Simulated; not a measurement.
# Al3NiPd2: a trial structure relaxed, part 2 of 3

Where does this trial cell of Al3NiPd2 go when cell and atoms are let free?

DFT PBE, scalar-relativistic, plane waves, PAW. The steps go on from the part before.

## 3. A loose first relaxation

The input, input.yaml:

```yaml
crystal:
  lattice:
    - [3.06760768, 0.0, 0.0]
    - [0.0, 3.06760768, 0.0]
    - [0.0, 0.0, 9.20282305]
  atoms:
    - { symbol: Al, position: [0.0, 0.0, 0.83333333] }
    - { symbol: Al, position: [0.0, 0.0, 0.16666667] }
    - { symbol: Al, position: [0.0, 0.0, 0.5] }
    - { symbol: Ni, position: [0.5, 0.5, 0.0], spin: 2.0 }
    - { symbol: Pd, position: [0.5, 0.5, 0.33333333] }
    - { symbol: Pd, position: [0.5, 0.5, 0.66666667] }
basis:
  ecutwfc: 420
kpoints:
  mp_grid: { grid: [6, 6, 2] }
hamiltonian:
  xc: pbe
scf:
  occupations: { method: gaussian, width: 0.1 }
  lower_state_search: "off"
output:
  forces: true
  stress: true
  eigenvalues: true
  populations: true
magnetization:
  spin_polarized: true
relax:
  adjacent_minimum: "off"
  f_tol: 0.04
  max_steps: 70
  cell: { stress_tol: 0.4 }
```

Launch:

```bash
> dft run input.yaml --threads 1 --pin off --max-ram 2560MiB --backend cpu --events-out ev --progress --plain --runs-dir out
```

Output:

```text
Warning: RAYON_NUM_THREADS=1 ignored (pool sized by the plan → 1); use --threads N
Engine: dft, x86_64-unknown-linux-gnu
Pseudopotentials: kind: paw
Pseudopotential: Al, paw, valence charge 3, recommended cutoff 420 eV (normal), Al.paw
Pseudopotential: Ni, paw, valence charge 18, recommended cutoff 420 eV (normal), Ni.paw
Pseudopotential: Pd, paw, valence charge 18, recommended cutoff 420 eV (normal), Pd.paw
Functional definition: PBE
  parameter kappa = 0.804
  parameter beta = 0.06672455060314922
  exchange = pbe_x(kappa = kappa, mu = beta*pi^2/3)
  correlation = pbe_c(beta = beta)
Crystal: 6 atoms, lattice volume = 86.601 Å³
Basis set: ecut = 420 eV, 1695 PW (Γ), exchange–correlation on 48×48×128 points (8 copies of the dense FFT grid, shifted against one another)
Bands: 39, of which v1, the nominal top of the filled ones, is band 32 counted from 1 (31 counted from 0)
Symmetry: 16 space group operations
Space group: P4/mmm (ITA 123), of the structure as read, at distance tolerance 4.4e-5 Å
Magnetic group: BNS 123.339 (UNI 999), of the structure as read, at distance tolerance 4.4e-5 Å
k-points: 20 of 72
Non-local potential: Al, projectors of the file, l = 0: 2, l = 1: 2, l = 2: 1
Non-local potential: Ni, projectors of the file, l = 0: 3, l = 1: 2, l = 2: 3, l = 3: 1
Non-local potential: Pd, projectors of the file, l = 0: 2, l = 1: 2, l = 2: 2, l = 3: 1
PAW form: soft (Blöchl's): semilocal exchange-correlation on the pseudo side does not see the compensation charge
PAW one-centre angular grid: Al, 110 points (default); XC on 64 Gauss nodes
PAW one-centre angular grid: Ni, 590 points (default); XC on 64 Gauss nodes
PAW one-centre angular grid: Pd, 590 points (default); XC on 64 Gauss nodes
Initial density: superposition of atomic densities (chi_scale 0.1, normalization cell)
Starting moments: Σ|m| = 2 μB on 1 of 6 sites
Initial wavefunctions: pseudopotential atomic-orbital guess
Functional: x = pbe(κ = 0.804, μ = 0.2195149727645171), c = pbe(β = 0.06672455060314922)
SCF iter   1: F=—  HF=-21412.576879 eV  |F-HF|=—  |Δ(HF+E_count)|=         —  Δρ=1.98e-1 (↑1.08e-1 ↓1.98e-1)  dr2=1.18e2  dr2_m=6.56e0  M=0.033 μB ∫|m|=0.312 μB  β_m=0.30  ethr=3.10e-3  ⟨swp⟩=7.0  Hψ=6477  notcnv=0
preconditioner: auto → Kerker (q_TF=auto, 2.587 Å⁻¹)  [metal: Δε(μ)=0.064 eV  Ē_g=7.322 eV  σ=0.100 eV  W_gap=0.34  n_scr=26 (ndim 8)  ℏωp=24.9 eV  f_vac=0.000  D(μ)=1.21/eV (n_scr^D=4)]
spin=Collinear: Kerker preconditioning applied to the charge; magnetization (m = ρ↑ − ρ↓) channel mixes plain (no charge-response kernel on spin).
SCF iter   2: F=—  HF=-21403.270155 eV  |F-HF|=—  |Δ(HF+E_count)|=    9.31e0  Δρ=1.04e-1 (↑1.04e-1 ↓2.80e-2)  dr2=6.71e0  dr2_m=2.16e0  M=0.738 μB ∫|m|=1.059 μB  β_m=0.30  ethr=3.10e-3  ⟨swp⟩=3.8  Hψ=3652  notcnv=0  defer=76
Mixer restart at iter 2: flushing history
spin-set hold released at iteration 2 (the charge has settled, or the pull on large starting moments outlasts its swing): the magnetisation degrees of freedom join the quasi-Newton model from the next iteration; the mixer history was flushed
SCF iter   3: F=—  HF=-21403.071399 eV  |F-HF|=—  |Δ(HF+E_count)|=   1.99e-1  Δρ=1.14e-1 (↑3.15e-2 ↓1.14e-1)  dr2=1.45e1  dr2_m=3.83e0  M=0.230 μB ∫|m|=0.396 μB  β_m=0.33  ethr=3.10e-3  ⟨swp⟩=2.4  Hψ=3378  notcnv=0  defer=76
SCF iter   4: F=—  HF=-21402.461923 eV  |F-HF|=—  |Δ(HF+E_count)|=   6.09e-1  Δρ=5.41e-2 (↑5.41e-2 ↓2.90e-2)  dr2=1.74e0  dr2_m=1.18e0  M=0.519 μB ∫|m|=0.657 μB  β_m=0.20  ethr=3.10e-3  ⟨swp⟩=2.4  Hψ=2712  notcnv=0  defer=84
SCF iter   5: F=—  HF=-21402.373353 eV  |F-HF|=—  |Δ(HF+E_count)|=   8.86e-2  Δρ=3.66e-2 (↑3.66e-2 ↓1.41e-2)  dr2=7.72e-1  dr2_m=4.21e-1  M=0.437 μB ∫|m|=0.527 μB  β_m=0.43  ethr=2.76e-3  ⟨swp⟩=2.0  Hψ=1949  notcnv=0  defer=88
SCF iter   6: F=—  HF=-21402.314927 eV  |F-HF|=—  |Δ(HF+E_count)|=   5.84e-2  Δρ=9.22e-3 (↑9.22e-3 ↓3.93e-3)  dr2=1.14e-1  dr2_m=6.59e-3  M=0.204 μB ∫|m|=0.233 μB  β_m=0.72  ethr=1.23e-3  ⟨swp⟩=2.5  Hψ=2525  notcnv=0  defer=88
SCF iter   7: F=—  HF=-21402.311220 eV  |F-HF|=—  |Δ(HF+E_count)|=   3.71e-3  Δρ=4.31e-3 (↑4.12e-3 ↓4.31e-3)  dr2=5.74e-2  dr2_m=2.93e-4  M=0.102 μB ∫|m|=0.109 μB  β_m=0.69  ethr=1.80e-4  ⟨swp⟩=1.3  Hψ=1801  notcnv=0  defer=90
SCF iter   8: F=—  HF=-21402.310331 eV  |F-HF|=—  |Δ(HF+E_count)|=   8.89e-4  Δρ=3.52e-3 (↑3.05e-3 ↓3.52e-3)  dr2=3.96e-2  dr2_m=1.70e-4  M=0.051 μB ∫|m|=0.055 μB  β_m=0.85  ethr=9.11e-5  ⟨swp⟩=2.0  Hψ=1851  notcnv=0  defer=90
SCF iter   9: F=—  HF=-21402.310662 eV  |F-HF|=—  |Δ(HF+E_count)|=   3.31e-4  Δρ=3.81e-3 (↑2.62e-3 ↓3.81e-3)  dr2=3.71e-2  dr2_m=3.24e-4  M=0.052 μB ∫|m|=0.054 μB  β_m=0.66  ethr=6.29e-5  ⟨swp⟩=1.0  Hψ=1588  notcnv=0  defer=90
SCF iter  10: F=—  HF=-21402.308910 eV  |F-HF|=—  |Δ(HF+E_count)|=   1.75e-3  Δρ=7.96e-4 (↑3.25e-4 ↓7.96e-4)  dr2=2.07e-4  dr2_m=2.40e-4  M=0.056 μB ∫|m|=0.058 μB  β_m=0.66  ethr=5.89e-5  ⟨swp⟩=1.1  Hψ=1478  notcnv=0  defer=90
SCF iter  11: F=—  HF=-21402.308983 eV  |F-HF|=—  |Δ(HF+E_count)|=   7.29e-5  Δρ=7.91e-4 (↑7.91e-4 ↓1.20e-4)  dr2=7.81e-4  dr2_m=1.31e-4  M=0.045 μB ∫|m|=0.047 μB  β_m=0.66  ethr=3.28e-7  ⟨swp⟩=2.0  Hψ=1979  notcnv=0  defer=91
SCF iter  12: F=—  HF=-21402.309101 eV  |F-HF|=—  |Δ(HF+E_count)|=   1.18e-4  Δρ=6.40e-4 (↑6.40e-4 ↓4.08e-4)  dr2=1.11e-3  dr2_m=1.34e-5  M=0.015 μB ∫|m|=0.016 μB  β_m=0.57  ethr=3.28e-7  ⟨swp⟩=2.0  Hψ=2227  notcnv=0  defer=91
SCF iter  13: F=—  HF=-21402.309060 eV  |F-HF|=—  |Δ(HF+E_count)|=   4.11e-5  Δρ=1.33e-4 (↑1.06e-4 ↓1.33e-4)  dr2=4.18e-5  dr2_m=8.59e-7  M=0.000 μB ∫|m|=0.002 μB  β_m=0.63  ethr=3.28e-7  ⟨swp⟩=1.6  Hψ=1661  notcnv=0  defer=91
SCF iter  14: F=—  HF=-21402.309060 eV  |F-HF|=—  |Δ(HF+E_count)|=   3.41e-7  Δρ=3.07e-5 (↑3.07e-5 ↓2.64e-5)  dr2=2.57e-6  dr2_m=1.24e-7  M=0.001 μB ∫|m|=0.001 μB  β_m=0.67  ethr=6.64e-8  ⟨swp⟩=1.9  Hψ=1649  notcnv=0  defer=91
iter 15 did not close the SCF: its close was put off for a magnetic moment that had not settled (scf_convergence_deferred on its scf_iter line)
SCF iter  15: F=-21402.309060 eV  HF=-21402.309060 eV  |F-HF|=2.83e-9  |Δ(HF+E_count)|=   5.60e-8  Δρ=1.00e-5 (↑7.47e-6 ↓1.00e-5)  dr2=4.40e-8  dr2_m=5.16e-8  M=0.001 μB ∫|m|=0.001 μB  β_m=0.83  ethr=1.59e-10  ⟨swp⟩=9.6  Hψ=7255  notcnv=0
iter 16 did not close the SCF: its close was put off for a magnetic moment that had not settled (scf_convergence_deferred on its scf_iter line)
SCF iter  16: F=-21402.309060 eV  HF=-21402.309060 eV  |F-HF|=4.86e-8  |Δ(HF+E_count)|=   7.68e-8  Δρ=4.52e-6 (↑3.76e-6 ↓4.52e-6)  dr2=5.19e-8  dr2_m=1.14e-9  M=0.000 μB ∫|m|=0.000 μB  β_m=0.92  ethr=6.99e-11  ⟨swp⟩=2.1  Hψ=5163  notcnv=0
SCF iter  17: F=-21402.309060 eV  HF=-21402.309060 eV  |F-HF|=2.57e-9  |Δ(HF+E_count)|=   1.36e-9  Δρ=8.66e-7 (↑8.66e-7 ↓6.21e-7)  dr2=2.79e-9  dr2_m=4.55e-11  M=0.000 μB ∫|m|=0.000 μB  ethr=6.99e-11  ⟨swp⟩=2.0  Hψ=4419  notcnv=0
WARN: the starting moments were not kept: the SCF closed with an absolute magnetisation of 2.9e-5 μB, where they sum to 2 μB in size (1 site). That is at most 0.1 of that sum. Measured as dr2_m measures the in/out step, that magnetisation stands 6.2e-10 eV from none, at or under the dr2_threshold of 1.0e-7 eV: it is no larger than a step whose dr2_m would equal this threshold. The system may hold no moment; this SCF shows only that its start led to no more than that. To try another start: raise the starting moments (crystal.atoms[].spin, magnetization.per_species, magnetization.initial_magnetization, or on a non-collinear deck that types none of these the spinor_matrix: blocks that start its atoms; where the total moment is fixed, keep their sum and leave initial_magnetization as it is; typed ones take the place of any that the run laid by itself, positive ones on a crystal's lanthanoids without a Hubbard term where scf.initial_density.shell_occupations: [] is typed) or, if the notice of its spin-set hold's release reads "site moments contracting" or "site moments show no strong build", lengthen the hold (scf.mixing.spin_hold: { on: { confirm: 4 } }). Each may lead to a state that holds a moment. A second SCF, from the converged charge density, with the starting moments and any scf.initial_density.shell_occupations laid on it anew, would have followed, and was not run: the deck does not ask for one (magnetization.retry_lost_moments is false, the default). To let it run, set magnetization.retry_lost_moments: true and run the deck again, where that key's refused combinations let it; where memory then withholds it, that run's warning says so.
SCF 1 converged in 17 iterations: F = -21402.309060 eV  dr2 = 2.79e-9
relax step   1: F+E_penalty+E_count = -21402.30906002 eV  Δ(F+E_penalty+E_count) = +0.000e0 eV  max|allowed force component| = 9.754e-1 eV/Å  Δτ_max = 0.0000 Å  P = -5.640 GPa  Ω = 86.601 Å³  (17 SCF iters, dr2 threshold 1.00e-7 eV, accepted)
[... from here on, the SCF cycles and remarks between the steps are left out ...]
relax step   2: F+E_penalty+E_count = -21402.54764127 eV  Δ(F+E_penalty+E_count) = -2.386e-1 eV  max|allowed force component| = 7.820e-2 eV/Å  Δτ_max = 0.1331 Å  P = +0.227 GPa  Ω = 82.467 Å³  energy of the carried Pulay correction = +1.518e-3 eV  (12 SCF iters, dr2 threshold 6.00e-7 eV, accepted)
relax step   3: F+E_penalty+E_count = -21402.55078105 eV  Δ(F+E_penalty+E_count) = -3.140e-3 eV  max|allowed force component| = 7.739e-3 eV/Å  Δτ_max = 0.0107 Å  P = -0.043 GPa  Ω = 82.614 Å³  energy of the carried Pulay correction = +1.463e-3 eV  (10 SCF iters, dr2 threshold 6.00e-7 eV, accepted)
relax step   4: F+E_penalty+E_count = -21402.54914245 eV  Δ(F+E_penalty+E_count) = +1.639e-3 eV  max|allowed force component| = 4.092e-1 eV/Å  Δτ_max = 0.0553 Å  P = -1.165 GPa  Ω = 83.329 Å³  energy of the carried Pulay correction = +1.195e-3 eV  (13 SCF iters, dr2 threshold 6.00e-7 eV, rejected (line search))
relax step   5: F+E_penalty+E_count = -21402.55798379 eV  Δ(F+E_penalty+E_count) = -7.203e-3 eV  max|allowed force component| = 9.390e-2 eV/Å  Δτ_max = 0.0173 Å  P = -0.568 GPa  Ω = 82.903 Å³  energy of the carried Pulay correction = +1.354e-3 eV  (13 SCF iters, accepted)
relax step   6: F+E_penalty+E_count = -21402.55969196 eV  Δ(F+E_penalty+E_count) = -1.708e-3 eV  max|allowed force component| = 9.437e-2 eV/Å  Δτ_max = 0.0023 Å  P = -0.246 GPa  Ω = 82.745 Å³  energy of the carried Pulay correction = +1.414e-3 eV  (10 SCF iters, dr2 threshold 6.00e-7 eV, accepted)
relax step   7: F+E_penalty+E_count = -21402.56146408 eV  Δ(F+E_penalty+E_count) = -1.772e-3 eV  max|allowed force component| = 7.551e-2 eV/Å  Δτ_max = 0.0032 Å  P = +1.109 GPa  Ω = 82.104 Å³  energy of the carried Pulay correction = +1.655e-3 eV  (13 SCF iters, dr2 threshold 5.57e-7 eV, accepted)
relax step   8: F+E_penalty+E_count = -21402.56441148 eV  Δ(F+E_penalty+E_count) = -2.947e-3 eV  max|allowed force component| = 2.378e-2 eV/Å  Δτ_max = 0.0096 Å  P = -0.356 GPa  Ω = 82.829 Å³  energy of the carried Pulay correction = +1.382e-3 eV  (14 SCF iters, dr2 threshold 6.00e-7 eV, accepted)
relax step   9: F+E_penalty+E_count = -21402.56944213 eV  Δ(F+E_penalty+E_count) = -5.031e-3 eV  max|allowed force component| = 2.120e-2 eV/Å  Δτ_max = 0.0026 Å  P = -0.215 GPa  Ω = 82.772 Å³  energy of the carried Pulay correction = +1.404e-3 eV  (12 SCF iters, dr2 threshold 6.00e-7 eV, accepted)
relax step  10: F+E_penalty+E_count = -21402.55218247 eV  Δ(F+E_penalty+E_count) = +1.726e-2 eV  max|allowed force component| = 3.574e-2 eV/Å  Δτ_max = 0.0070 Å  P = +0.479 GPa  Ω = 82.443 Å³  energy of the carried Pulay correction = +1.527e-3 eV  (12 SCF iters, dr2 threshold 5.17e-7 eV, rejected (line search))
relax step  11: F+E_penalty+E_count = -21402.57100404 eV  Δ(F+E_penalty+E_count) = -1.562e-3 eV  max|allowed force component| = 5.663e-3 eV/Å  Δτ_max = 0.0032 Å  P = -0.011 GPa  Ω = 82.669 Å³  energy of the carried Pulay correction = +1.442e-3 eV  (13 SCF iters, accepted)
relax step  12: F+E_penalty+E_count = -21402.56993639 eV  Δ(F+E_penalty+E_count) = +1.068e-3 eV  max|allowed force component| = 5.496e-3 eV/Å  Δτ_max = 0.0000 Å  P = +0.001 GPa  Ω = 82.669 Å³  stress off target by 8.26e-2 GPa  SCF on the basis re-selected at this cell (its energy is not comparable with the rows above)  (7 SCF iters)
basis re-selected at this cell: Δ(F+E_penalty+E_count) = +1.068e-3 eV, ΔP = +0.013 GPa vs the last step (what re-selecting the basis moved, of the pressure what is left beyond the Pulay correction that the steps carried, after the strain that the cell walked since its last selection, with what the two solves' SCF thresholds leave and, on support functions, any second-order correction that the steps lacked; it is no measure of the basis error at this ecutwfc). The dense FFT grid was sized anew with the basis: this SCF ran on 20×20×72 points, the steps before it on 24×24×64, so part of this shift can come from that change (see relax.cell in the input reference). This SCF's stress stands 8.26e-2 GPa from its target on what of the cell is left free (relax.cell.stress_tol is 4.00e-1 GPa) and its largest allowed force component is 5.50e-3 eV/Å (relax.f_tol is 4.00e-2 eV/Å): within both
SCF converged after 7 iterations
Magnetization: -0.0000 μB (31.5000 up, 31.5000 down)
Absolute magnetization: 0.0000 μB (∫|ρ↑−ρ↓|, with the PAW one-centre terms)
Spin contamination: 0.0000 ħ² per cell (⟨S²⟩ above its minimum at these occupations)
Per-site moments (μB) at R_I (Å): [(-1.9957633036900492e-8, 1.0408923126136753), (-1.9957633002439684e-8, 1.0408923126136747), (-9.370581866003754e-9, 1.1025499079265815), (-2.5394450155872716e-7, 1.0408923126136747), (-2.5339156653593717e-8, 1.1006954487563054), (-2.5339156689652177e-8, 1.1006954487563048)]
Free energy (F): -21402.569936 eV
Harris-Foulkes:  -21402.569936 eV  (|F-HF|=8.37e-11)
Internal energy: -21402.551273 eV  (E = F + TS)
E sigma→0 (E₀):  -21402.560605 eV
Entropy (-TS):   -0.018664 eV (-3.111 meV/atom)
Fermi energy:    14.836608 eV
--- Per-component energies (eV) ---
  E_band       = -755.072225
  E_kinetic    = 1388.601542
  E_local      = -9524.256909  (includes V_loc(G=0)·N_el)
  E_nonlocal   = 1099.481743
  E_hartree    = 4054.382013
  E_xc         = -545.966086
  E_vxc        = -625.762586  (∫ρ·V_xc dr)
  E_paw        = -10535.609643  (= ΣΔE_a)
  E_vpaw       = -1201.900518  (= ΣTr[D̂ρ^β])
  E_aug_tail   = 0.000913  (compensation charges beyond the density's cutoff)
  E_ewald      = -7339.184845
  E_smearing   = -0.018664  (= −TS)
  E_closure    = 0.000000  (closes the sum)
  Σ components = -21402.569936   (vs F -21402.569936, Δ=0.00e0)
--- Forces (eV/Å), atoms counted from 1 ---
  atom   1  Al    -0.00000000     0.00000000    -0.00529884
  atom   2  Al    -0.00000000     0.00000000     0.00529884
  atom   3  Al     0.00000000     0.00000000     0.00000000
  atom   4  Ni     0.00000000     0.00000000     0.00000000
  atom   5  Pd     0.00000000     0.00000000     0.00549564
  atom   6  Pd     0.00000000     0.00000000    -0.00549564
  max |Σ_I F_I| component: 1.01e-27 eV/Å
--- Stress (GPa, compression-positive) ---
        0.043543       0.000000       0.000000
        0.000000       0.043543       0.000000
        0.000000       0.000000      -0.082647
  P = ⅓ Tr σ = 0.0015 GPa (0.015 kbar)
--- Band table (eV; the first three rows and the last of 40) ---
  k-point 0 ↑: bands = ["-88.5051", "-70.3449", "-70.3444", "-48.9377", "-48.9377", "-48.8578", "-36.1103", "-36.0983", "-36.0249", "-36.0249", "-36.0241", "-36.0241", "4.1617", "5.7586", "6.0550", "9.3133", "9.4013", "9.7749", "9.9219", "10.7580", "11.5027", "11.5027", "11.7594", "11.7594", "11.8622", "12.4495", "12.4795", "12.9638", "12.9638", "13.2437", "13.5554", "14.0960", "18.0168", "20.2891", "20.2891", "21.9616", "22.4525", "22.4525", "22.5660"]
[... 3 lines left out ...]
--- Relaxed structure (11 steps of the walk, 9 accepted, 1 SCFs on fresh bases) ---
  F+E_penalty+E_count = -21402.56993639 eV   max|allowed force component| = 5.496e-3 eV/Å   (the final SCF, on the basis selected at the relaxed cell)
  cell:  # Å, volume = 82.6693 Å³
    - [2.938052819216313, 5.341460960266806e-34, 0.0]
    - [-1.4689017640733716e-33, 2.938052819216313, 0.0]
    - [0.0, 0.0, 9.576906501427212]
  atoms:
    - { symbol: Al, position: [1.1681749229128116e-33, -5.870559515158548e-36, 0.8504473254711574] }
    - { symbol: Al, position: [1.0158775878145993e-33, 2.4403440741733488e-34, 0.14955267452884233] }
    - { symbol: Al, position: [-1.2990848236067995e-34, 2.4648686047849773e-34, 0.5] }
    - { symbol: Ni, position: [0.5, 0.5, 0.0] }
    - { symbol: Pd, position: [0.5, 0.5, 0.324402804249543] }
    - { symbol: Pd, position: [0.5, 0.5, 0.6755971957504571] }
--- Löwdin populations: 6 sites ---
  site symbol       q [e]    m [muB]
     0     Al      3.3822    -0.0000
     1     Al      3.3822    -0.0000
     2     Al      3.4893    -0.0000
     3     Ni     17.5228    -0.0000
     4     Pd     17.3668    -0.0000
     5     Pd     17.3668    -0.0000
  spilling = 0.007778 (of n_electrons = 63.000000)
```

Wall time 2.4 min (1 thread of Intel Xeon Platinum 8259CL at 2.50GHz (Skylake/Cascade Lake), shared host); peak memory 0.51 GiB.

The steps of the relaxation:

```csv
step,energy from step 1 (eV/cell),largest force component (eV/Å),pressure (GPa),volume (Å³)
1,0.0000,0.9754,-5.64,86.60
2,-0.2386,0.0782,0.23,82.47
3,-0.2417,0.0077,-0.04,82.61
4,-0.2401,0.4092,-1.16,83.33
5,-0.2489,0.0939,-0.57,82.90
6,-0.2506,0.0944,-0.25,82.74
7,-0.2524,0.0755,1.11,82.10
8,-0.2554,0.0238,-0.36,82.83
9,-0.2604,0.0212,-0.22,82.77
10,-0.2431,0.0357,0.48,82.44
11,-0.2619,0.0057,-0.01,82.67
12,-0.2609,0.0055,0.00,82.67
```

Step 1 is the start. Step 12 repeats the geometry before it on a plane-wave basis chosen anew for that cell, so its energy need not be comparable with the rows above. Steps 4, 10 were tried and not accepted.

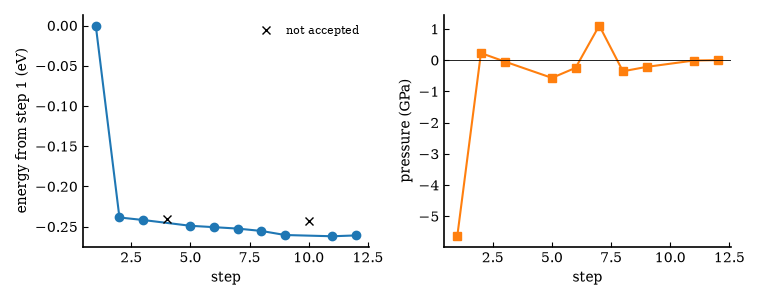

Energy and pressure along the relaxation.

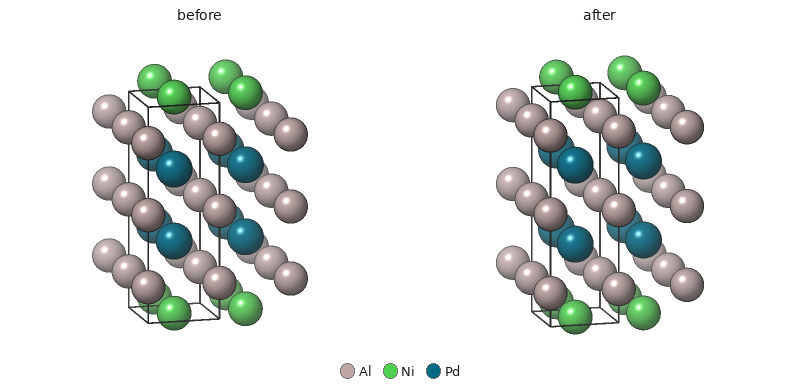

The structure before (left) and after (right) the relaxation, drawn at the same scale.

|  | before | after | change |
| --- | --- | --- | --- |
| a (Å) | 3.068 | 2.938 | -4.2 % |
| b (Å) | 3.068 | 2.938 | -4.2 % |
| c (Å) | 9.203 | 9.577 | +4.1 % |
| volume (Å³/atom) | 14.43 | 13.78 | -4.5 % |
| shortest distance (Å) | 2.657 | 2.523 | -5.0 % |
| space group (0.01 Å) | P4/mmm | P4/mmm | same |

The run keeps the 16 symmetry operations of the start, so it could not have lowered the symmetry.

Site by site:

```csv
atom,Löwdin electrons
Al1,3.38
Al2,3.38
Al3,3.49
Ni4,17.52
Pd5,17.37
Pd6,17.37
```

The Löwdin counts miss 0.49 of the 63 electrons, which the atomic orbitals do not span, so they are no charges.

[end of part 2 of 3]
